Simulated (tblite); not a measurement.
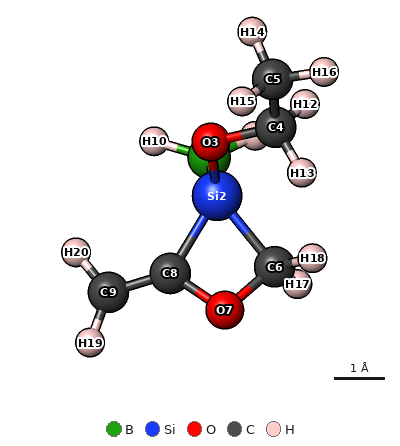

The input geometry (ball-and-stick view, seen at an oblique angle; atoms are numbered from 1 in the order of the input). Bond lengths as drawn: B–H 1.18 to 1.20 Å, B–Si 1.91 Å, C–C 1.32 to 1.53 Å, C–H 1.08 to 1.12 Å, C–O 1.40 to 1.41 Å, C–Si 1.82 to 1.84 Å and O–Si 1.71 Å.

## Geometry relaxation of C5H11BO2Si

C5H11BO2Si, computed with GFN2-xTB geometry optimisation, gas phase (tblite 0.8.0).

It belongs to a series of runs on one base structure; here: H on Si replaced by OC2H5.

The program's output
```
step      E/eV     max force
  0    -743.42936    3.572
  1    -743.80083    1.226
  2    -743.90527    1.063
  3    -743.99568    0.733
  4    -744.05520    0.620
  5    -744.10089    0.489
  6    -744.12747    0.392
  7    -744.15037    0.300
  8    -744.17151    0.278
  9    -744.19560    0.402
 10    -744.21794    0.404
 11    -744.23744    0.409
 12    -744.25588    0.396
 13    -744.27412    0.310
 14    -744.29113    0.309
 15    -744.30438    0.262
 16    -744.31328    0.220
 17    -744.32065    0.235
 18    -744.32841    0.206
 19    -744.33640    0.234
 20    -744.34396    0.212
 21    -744.35046    0.164
 22    -744.35537    0.158
 23    -744.35870    0.125
 24    -744.36118    0.106
 25    -744.36350    0.118
 26    -744.36612    0.129
 27    -744.36932    0.149
 28    -744.37321    0.174
 29    -744.37759    0.184
 30    -744.38202    0.177
 31    -744.38614    0.170
 32    -744.39000    0.197
 33    -744.39374    0.193
 34    -744.39688    0.121
 35    -744.39904    0.105
 36    -744.40073    0.109
 37    -744.40267    0.113
 38    -744.40518    0.117
 39    -744.40793    0.105
 40    -744.41033    0.109
 41    -744.41227    0.099
 42    -744.41416    0.116
 43    -744.41597    0.196
 44    -744.41814    0.107
 45    -744.42019    0.085
 46    -744.42146    0.077
 47    -744.42281    0.092
 48    -744.42512    0.109
 49    -744.42727    0.108
 50    -744.42919    0.103
 51    -744.43090    0.088
 52    -744.43276    0.095
 53    -744.43455    0.090
 54    -744.43596    0.093
 55    -744.43708    0.090
 56    -744.43821    0.086
 57    -744.43948    0.078
 58    -744.44065    0.107
 59    -744.44154    0.063
 60    -744.44229    0.061
 61    -744.44321    0.074
 62    -744.44437    0.074
 63    -744.44554    0.076
 64    -744.44634    0.065
 65    -744.44690    0.053
 66    -744.44743    0.059
 67    -744.44807    0.065
 68    -744.44883    0.070
 69    -744.44971    0.064
 70    -744.45065    0.073
 71    -744.45167    0.091
 72    -744.45261    0.084
 73    -744.45337    0.056
 74    -744.45394    0.048
 75    -744.45446    0.061
 76    -744.45503    0.064
 77    -744.45561    0.062
 78    -744.45617    0.071
 79    -744.45675    0.066
 80    -744.45742    0.069
 81    -744.45833    0.075
 82    -744.45968    0.095
 83    -744.46181    0.137
 84    -744.46456    0.154
 85    -744.46808    0.176
 86    -744.45741    0.419
 87    -744.47425    0.185
 88    -744.47305    0.259
 89    -744.47833    0.124
 90    -744.47991    0.164
 91    -744.48253    0.113
 92    -744.48588    0.129
 93    -744.49000    0.170
 94    -744.49275    0.212
 95    -744.49774    0.135
 96    -744.50349    0.133
 97    -744.50827    0.166
 98    -744.51266    0.309
 99    -744.51879    0.257
100    -744.52629    0.390
101    -744.53621    0.169
102    -744.54151    0.209
103    -744.54690    0.164
104    -744.55639    0.245
105    -744.55520    0.394
106    -744.56728    0.181
107    -744.57252    0.202
108    -744.58328    0.202
109    -744.59169    0.200
110    -744.59791    0.191
111    -744.60509    0.163
112    -744.61054    0.171
113    -744.61489    0.151
114    -744.61799    0.112
115    -744.61998    0.094
116    -744.62147    0.081
117    -744.62276    0.083
118    -744.62382    0.064
119    -744.62474    0.059
120    -744.62546    0.065
121    -744.62643    0.065
122    -744.62733    0.086
123    -744.62816    0.083
124    -744.62892    0.065
125    -744.62971    0.058
126    -744.63049    0.049
127    -744.63117    0.050
128    -744.63172    0.056
129    -744.63224    0.053
130    -744.63292    0.063
131    -744.63386    0.085
132    -744.63504    0.093
133    -744.63613    0.091
134    -744.63693    0.071
135    -744.63733    0.047
136    -744.63756    0.037
137    -744.63768    0.024
138    -744.63777    0.021
139    -744.63784    0.022
140    -744.63794    0.023
141    -744.63807    0.028
142    -744.63823    0.032
143    -744.63842    0.035
144    -744.63862    0.031
145    -744.63881    0.031
146    -744.63902    0.029
147    -744.63927    0.044
148    -744.63963    0.056
149    -744.64012    0.061
150    -744.64070    0.055
151    -744.64119    0.054
152    -744.64147    0.037
153    -744.64161    0.022
154    -744.64170    0.021
155    -744.64179    0.022
156    -744.64188    0.023
157    -744.64199    0.032
158    -744.64210    0.029
159    -744.64224    0.028
160    -744.64242    0.031
161    -744.64270    0.048
162    -744.64311    0.063
163    -744.64367    0.075
164    -744.64434    0.089
165    -744.64524    0.106
166    -744.64600    0.119
167    -744.64817    0.124
168    -744.65134    0.180
169    -744.65383    0.081
170    -744.65479    0.166
171    -744.65623    0.099
172    -744.65722    0.066
173    -744.65876    0.089
174    -744.65957    0.068
175    -744.66137    0.070
176    -744.66265    0.179
177    -744.66357    0.112
178    -744.66476    0.115
179    -744.66577    0.111
180    -744.66639    0.053
181    -744.66741    0.083
182    -744.66824    0.108
183    -744.66886    0.061
184    -744.66952    0.074
185    -744.67024    0.054
186    -744.67086    0.078
187    -744.67132    0.051
188    -744.67163    0.098
189    -744.67223    0.045
190    -744.67252    0.044
191    -744.67296    0.073
192    -744.67351    0.076
193    -744.67445    0.064
194    -744.67470    0.078
195    -744.67515    0.044
196    -744.67546    0.048
197    -744.67580    0.032
198    -744.67598    0.045
199    -744.67624    0.051
200    -744.67656    0.061
201    -744.67682    0.042
202    -744.67705    0.033
203    -744.67728    0.029
204    -744.67744    0.030
205    -744.67760    0.027
206    -744.67770    0.040
207    -744.67779    0.024
208    -744.67786    0.018
209    -744.67790    0.013
210    -744.67795    0.016
211    -744.67798    0.019
212    -744.67802    0.020
213    -744.67807    0.024
214    -744.67815    0.023
215    -744.67824    0.023
216    -744.67835    0.024
217    -744.67845    0.031
218    -744.67857    0.032
219    -744.67871    0.035
220    -744.67886    0.030
221    -744.67900    0.027
222    -744.67910    0.020
223    -744.67917    0.017
224    -744.67921    0.015
225    -744.67924    0.013
226    -744.67927    0.010
```

Trajectory as extended XYZ (Å, eV, eV/Å), 5 of the 227 frames kept, from step=0 to step=226
```
20
Properties=species:S:1:pos:R:3:forces:R:3 step=0 energy=-743.42936
B    -1.2404    2.0834    0.7831    0.4730   1.1580   1.1130
Si   -0.6219    0.3547    0.2413    1.8380   1.4780   2.6820
O     0.8929   -0.1472    0.8660   -1.6390   0.5500  -1.1290
C     1.8583    0.0797   -0.1248    1.4030  -0.6620  -0.1170
C     3.2332   -0.3570    0.3878    0.4360  -0.3590  -0.5020
C    -1.0357   -0.1998   -1.4654    1.5660  -0.1790  -2.3240
O    -1.7246   -1.3375   -1.0307   -1.3420  -0.1620   0.9760
C    -1.9552   -0.8875    0.2879   -0.6880  -2.0590   0.0880
C    -2.8505   -1.2740    1.1820    0.0160   0.2870   0.4140
H    -1.6652    2.1939    1.9048    0.0590   0.0230  -0.8640
H    -0.9685    3.0778    0.2007   -0.3850  -0.2660   0.1380
H     1.9069    1.1352   -0.3936   -0.0760   0.1510  -0.0800
H     1.6499   -0.5121   -1.0328   -0.0270   0.2050   0.2190
H     3.5258    0.2883    1.2182    0.0570  -0.3290  -0.0930
H     3.2039   -1.4233    0.6924   -0.0210   0.7650   0.0030
H     3.9830   -0.2755   -0.4396   -0.6000   0.0570   0.7240
H    -1.6803    0.4879   -2.0217    0.1070  -0.2650  -0.3380
H    -0.1303   -0.5004   -2.0492   -0.9080   0.1730  -0.2940
H    -3.5860   -2.0447    1.0040    0.0320   0.1720   0.1820
H    -2.8005   -0.7312    2.1476   -0.2990  -0.7390  -0.7980
20
Properties=species:S:1:pos:R:3:forces:R:3 step=56 energy=-744.43821
B    -1.1460    2.3425    0.7840   -0.0030   0.0070   0.0070
Si   -0.6964    0.5609    0.1196   -0.0240  -0.0490   0.0460
O     0.8349    0.1411    0.5143   -0.0060  -0.0010   0.0250
C     2.0208    0.0934   -0.2398   -0.0090   0.0050  -0.0140
C     3.1637   -0.4445    0.6087   -0.0140  -0.0020  -0.0190
C    -1.2955   -0.0934   -1.6195    0.0530   0.0380  -0.0030
O    -2.2423   -0.9952   -1.0284    0.0400   0.0210   0.0350
C    -1.9626   -0.8635    0.3170   -0.0510  -0.0640   0.0280
C    -2.5677   -1.5566    1.2730   -0.0080   0.0040   0.0160
H    -1.5296    2.4593    1.8807   -0.0030   0.0210  -0.0040
H    -1.0518    3.3197    0.1508   -0.0010  -0.0170  -0.0230
H     2.2521    1.1045   -0.5940    0.0700   0.0290  -0.0020
H     1.8657   -0.5436   -1.1169    0.0320  -0.0370  -0.0100
H     3.3196    0.1852    1.4815   -0.0400  -0.0040  -0.0220
H     2.9408   -1.4543    0.9437   -0.0250   0.0250   0.0000
H     4.0755   -0.4606    0.0171   -0.0020  -0.0060   0.0090
H    -1.8056    0.5741   -2.3164   -0.0380   0.0120   0.0180
H    -0.5531   -0.6655   -2.1858   -0.0230  -0.0120  -0.0290
H    -3.3235   -2.2980    1.0660    0.0610   0.0270  -0.0310
H    -2.3041   -1.3948    2.3026   -0.0090   0.0070  -0.0290
20
Properties=species:S:1:pos:R:3:forces:R:3 step=113 energy=-744.61489
B    -1.2543    2.5726    0.7006   -0.0410  -0.1080   0.0580
Si   -0.6204    0.8945   -0.0424   -0.0480  -0.0690  -0.0270
O     1.0063    0.9258   -0.0650    0.0520   0.0340  -0.0310
C     1.9543   -0.0729   -0.3596    0.0080  -0.0140   0.0080
C     2.5226   -0.6514    0.9286    0.0130   0.0040  -0.0070
C    -1.4910    0.2074   -1.6552    0.0010  -0.0070   0.0210
O    -1.9762   -0.9585   -0.9748   -0.1200  -0.0380  -0.0830
C    -1.4357   -0.8222    0.2843    0.0590  -0.0130  -0.0260
C    -1.5591   -1.7579    1.2168    0.0680  -0.0080   0.0000
H    -1.5284    2.6540    1.8308    0.0080   0.0570   0.0140
H    -1.4684    3.4896    0.0166    0.0020   0.0720  -0.0050
H     2.7458    0.4070   -0.9460   -0.0030   0.0170   0.0350
H     1.5022   -0.8625   -0.9668    0.0000  -0.0040   0.0080
H     2.7855    0.1627    1.6001    0.0190  -0.0210  -0.0020
H     1.7884   -1.2862    1.4198    0.0040   0.0500  -0.0430
H     3.4145   -1.2318    0.7112   -0.0140  -0.0490   0.0140
H    -2.3428    0.7644   -2.0588    0.0820  -0.0260  -0.0400
H    -0.8509   -0.1049   -2.4881   -0.0550   0.0690   0.0230
H    -2.1041   -2.6671    1.0292   -0.0020  -0.0370  -0.0110
H    -1.0935   -1.6520    2.1768   -0.0320   0.0900   0.0960
20
Properties=species:S:1:pos:R:3:forces:R:3 step=170 energy=-744.65479
B    -1.2778    2.5591    0.7445   -0.0980   0.1040   0.0410
Si   -0.6078    0.9351   -0.0740   -0.0310  -0.0470  -0.0050
O     1.0196    1.0437   -0.1075   -0.0150  -0.0300  -0.0190
C     1.9739    0.0504   -0.4022    0.0650   0.0010   0.0260
C     2.2971   -0.7673    0.8421   -0.0320   0.0290   0.0190
C    -1.3671    0.1184   -1.6779   -0.0230  -0.0340  -0.0430
O    -1.7640   -1.0733   -0.9774    0.0060   0.0570   0.0560
C    -1.3435   -0.8085    0.3073    0.0110  -0.0310   0.0220
C    -1.4797   -1.6538    1.3218   -0.0180   0.0040   0.0190
H    -1.1999    2.7167    1.9020   -0.0020   0.0220  -0.1270
H    -1.8304    3.3783    0.1145    0.0550  -0.0810   0.1020
H     2.8658    0.5810   -0.7570   -0.0260  -0.0530   0.0130
H     1.6065   -0.6017   -1.2054    0.0510   0.0520   0.1040
H     2.6007   -0.1030    1.6534   -0.0300  -0.0970  -0.1310
H     1.4139   -1.3227    1.1574    0.0730   0.0570  -0.0390
H     3.1028   -1.4639    0.6266   -0.0090   0.0050   0.0230
H    -2.2490    0.5836   -2.1255   -0.0150  -0.0030   0.0020
H    -0.6882   -0.1518   -2.4917    0.0270   0.0150   0.0080
H    -1.9338   -2.6244    1.1981    0.0200   0.0360   0.0040
H    -1.1443   -1.3850    2.3090   -0.0100  -0.0060  -0.0750
20
Properties=species:S:1:pos:R:3:forces:R:3 step=226 energy=-744.67927
B    -1.3552    2.5640    0.6887    0.0010   0.0000   0.0040
Si   -0.5805    0.9498   -0.0443    0.0020   0.0030  -0.0040
O     1.0438    1.0934    0.0030   -0.0030   0.0030  -0.0010
C     2.0813    0.2062   -0.3390   -0.0040  -0.0060   0.0070
C     2.1941   -0.9446    0.6489    0.0020   0.0020  -0.0040
C    -1.2552    0.0422   -1.6388    0.0030   0.0040   0.0030
O    -1.7238   -1.0924   -0.8911    0.0020   0.0000   0.0030
C    -1.3479   -0.7684    0.3908   -0.0030  -0.0030   0.0000
C    -1.5484   -1.5458    1.4467    0.0030  -0.0010   0.0030
H    -0.8100    3.1700    1.5222    0.0000   0.0030   0.0010
H    -2.4121    2.9286    0.3561   -0.0010   0.0010  -0.0010
H     3.0013    0.8003   -0.3406    0.0010   0.0000  -0.0020
H     1.9133   -0.1837   -1.3488    0.0050   0.0020   0.0030
H     2.3327   -0.5587    1.6552   -0.0020   0.0060   0.0000
H     1.2850   -1.5396    0.6284   -0.0020  -0.0020   0.0030
H     3.0416   -1.5727    0.3890    0.0000  -0.0050  -0.0040
H    -2.0928    0.4906   -2.1773    0.0010  -0.0030  -0.0010
H    -0.5191   -0.2896   -2.3767   -0.0020  -0.0010  -0.0050
H    -2.0199   -2.5110    1.3624   -0.0010   0.0010   0.0000
H    -1.2333   -1.2279    2.4235   -0.0020  -0.0020  -0.0040
```

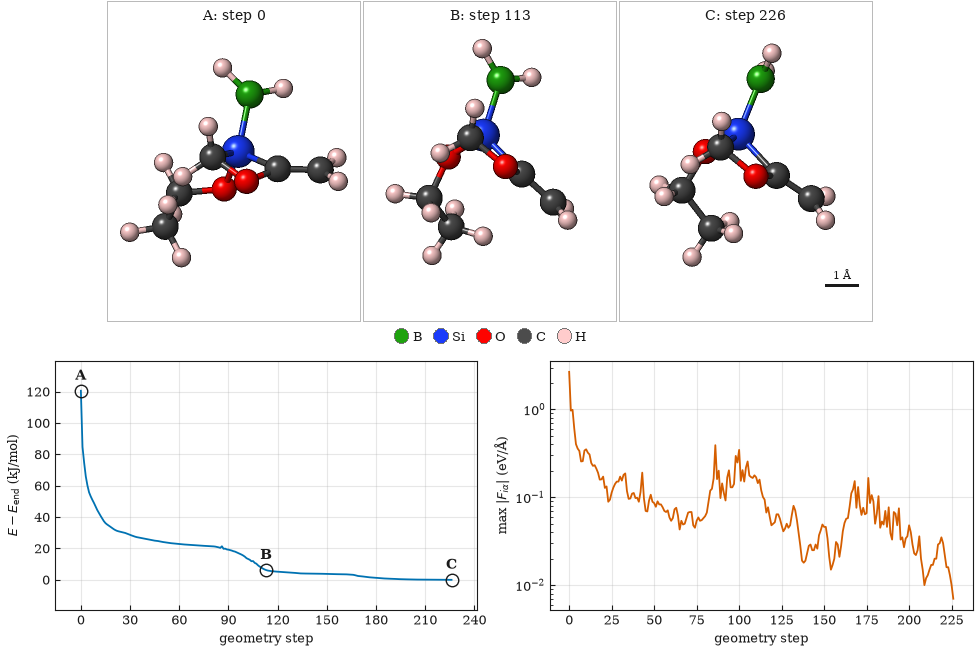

Frames of the relaxation (ball-and-stick view, seen at a tilt) above the curves, on which the letters mark them (steps are counted from 0).

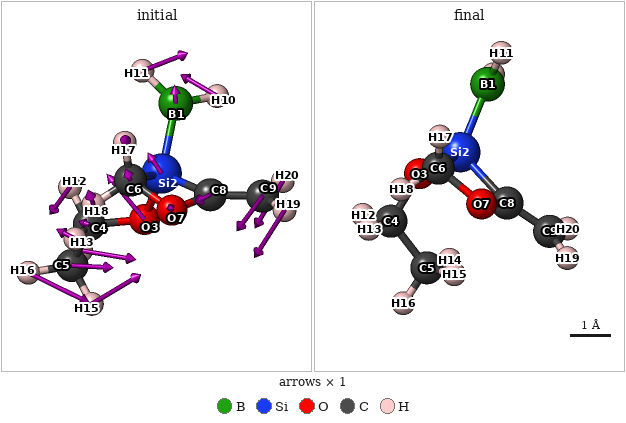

Before (left) and after (right) the relaxation, at one scale (ball-and-stick view, seen at a tilt). The pink arrows give the displacements, at true length. After 226 geometry steps the energy has fallen by 120.6 kJ/mol. The largest force component goes from 2.7 to 0.007 eV/Å. The largest move after the best rigid fit is that of H15, 1.90 Å. By element the largest moves are H 1.90 Å, O 1.50 Å, C 1.35 Å, Si 0.65 Å, B 0.49 Å. Among the contacts that change: Si2–C6 1.842 → 1.955 Å, Si2–C8 1.823 → 1.931 Å, Si2–O3 1.714 → 1.631 Å, B1–H10 1.205 → 1.166 Å. Among the angles that change: Si2–O3–C4 107.7° → 132.2°, B1–Si2–O3 116.5° → 108.3°, B1–Si2–C8 111.8° → 119.9°. (Atoms are counted from 1 in the order of the input.)

This output came from the following input.

The input
```
{"job": {"kind": "relax", "xc": "GFN2-xTB", "basis": "xTB"}, "charge": 0, "multiplicity": 1}
B     -1.240400     2.083400     0.783100
Si    -0.621900     0.354700     0.241300
O      0.892900    -0.147200     0.866000
C      1.858300     0.079700    -0.124800
C      3.233200    -0.357000     0.387800
C     -1.035700    -0.199800    -1.465400
O     -1.724600    -1.337500    -1.030700
C     -1.955200    -0.887500     0.287900
C     -2.850500    -1.274000     1.182000
H     -1.665200     2.193900     1.904800
H     -0.968500     3.077800     0.200700
H      1.906900     1.135200    -0.393600
H      1.649900    -0.512100    -1.032800
H      3.525800     0.288300     1.218200
H      3.203900    -1.423300     0.692400
H      3.983000    -0.275500    -0.439600
H     -1.680300     0.487900    -2.021700
H     -0.130300    -0.500400    -2.049200
H     -3.586000    -2.044700     1.004000
H     -2.800500    -0.731200     2.147600
```

The first line tells a small driver script what to run in tblite; the rest is the geometry in Å.

Launch command:
```bash
OMP_NUM_THREADS=1 python <driver script> task.json out
```

Summary

```tsv
quantity	value
outcome	converged
total energy	−744.6793 eV
hardware	1 CPU thread, shared host
wall time	7.6 s
peak memory	0.18 GiB
```

Hardware: one thread of Intel Xeon at 2.5 GHz. The machine was shared with other jobs.
